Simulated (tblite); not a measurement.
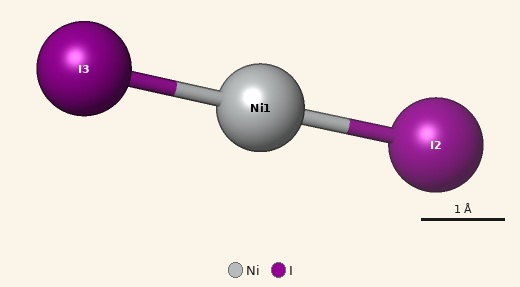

Fig. 1: The structure as given in the input (ball-and-stick view, seen at a tilt; atoms are numbered from 1 in the order of the input). Sticks mark near contacts.

Run report: NiI2, geometry relaxation

System: NiI2, multiplicity 3.
Method: GFN2-xTB geometry optimisation, gas phase (tblite 0.8.0).

## Input file
```
{"job": {"kind": "relax", "xc": "GFN2-xTB", "basis": "xTB"}, "charge": 0, "multiplicity": 3}
Ni     0.012800    -0.008100    -0.004800
I     -0.024900    -0.010100     2.306300
I      0.035000     0.013200    -2.326600
```

The first line tells a small driver script what to run in tblite; the rest is the geometry in Å.

Hardware: 1 CPU thread, shared host.

Command:
```bash
OMP_NUM_THREADS=1 python <driver script> task.json out
```

## Log
```
step      E/eV     max force
  0    -338.89164    0.204
  1    -338.89241    0.146
  2    -338.89338    0.078
  3    -338.89355    0.056
  4    -338.89367    0.021
  5    -338.89368    0.004
```

## Trajectory as extended XYZ (Å, eV, eV/Å), 6 frames, from step=0 to step=5
```
3
Properties=species:S:1:pos:R:3:forces:R:3 step=0 energy=-338.89164
Ni    0.0128   -0.0081   -0.0048    0.0020   0.0010  -0.1290
I    -0.0249   -0.0101    2.3063   -0.0030  -0.0010   0.2040
I     0.0350    0.0132   -2.3266    0.0010   0.0000  -0.0750
3
Properties=species:S:1:pos:R:3:forces:R:3 step=1 energy=-338.89241
Ni    0.0128   -0.0081   -0.0066    0.0000   0.0010  -0.0610
I    -0.0249   -0.0102    2.3093   -0.0020  -0.0010   0.1460
I     0.0350    0.0132   -2.3277    0.0010   0.0000  -0.0850
3
Properties=species:S:1:pos:R:3:forces:R:3 step=2 energy=-338.89338
Ni    0.0129   -0.0080   -0.0100   -0.0020   0.0010   0.0590
I    -0.0250   -0.0102    2.3169    0.0000  -0.0010   0.0190
I     0.0351    0.0132   -2.3320    0.0010   0.0000  -0.0780
3
Properties=species:S:1:pos:R:3:forces:R:3 step=3 energy=-338.89355
Ni    0.0128   -0.0080   -0.0100   -0.0020   0.0010   0.0560
I    -0.0250   -0.0102    2.3191    0.0010  -0.0010  -0.0030
I     0.0351    0.0132   -2.3342    0.0010   0.0000  -0.0530
3
Properties=species:S:1:pos:R:3:forces:R:3 step=4 energy=-338.89367
Ni    0.0128   -0.0080   -0.0089   -0.0010   0.0010   0.0210
I    -0.0250   -0.0103    2.3209    0.0010  -0.0010  -0.0100
I     0.0352    0.0132   -2.3370    0.0010  -0.0010  -0.0110
3
Properties=species:S:1:pos:R:3:forces:R:3 step=5 energy=-338.89368
Ni    0.0128   -0.0080   -0.0085   -0.0010   0.0010   0.0040
I    -0.0250   -0.0103    2.3207    0.0010  -0.0010  -0.0030
I     0.0352    0.0132   -2.3374    0.0010  -0.0010  -0.0010
```

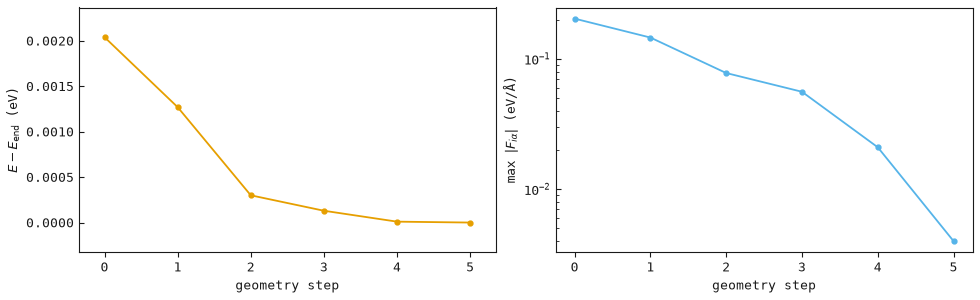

Fig. 2: Progress of the relaxation, step by step (steps are counted from 0). The atom that moves furthest after the best rigid fit is I2 (0.014 Å). Largest moves by element: I 0.014 Å, Ni 0.004 Å. Among the contacts that change: Ni1–I2 2.311 → 2.330 Å, Ni1–I3 2.322 → 2.329 Å. After 5 geometry steps the energy has fallen by 0.002 eV. The largest force component goes from 0.2 to 0.004 eV/Å. (Atoms are counted from 1 in the order of the input.)

## Key numbers

- outcome: converged
- total energy: −338.8937 eV
- peak memory: 0.18 GiB

Time and hardware: the GFN2-xTB geometry optimisation behind this (3 atoms in its input) took 0.02 s (wall time) on one thread of Arm Neoverse V2. The machine was shared, so the time is rough.
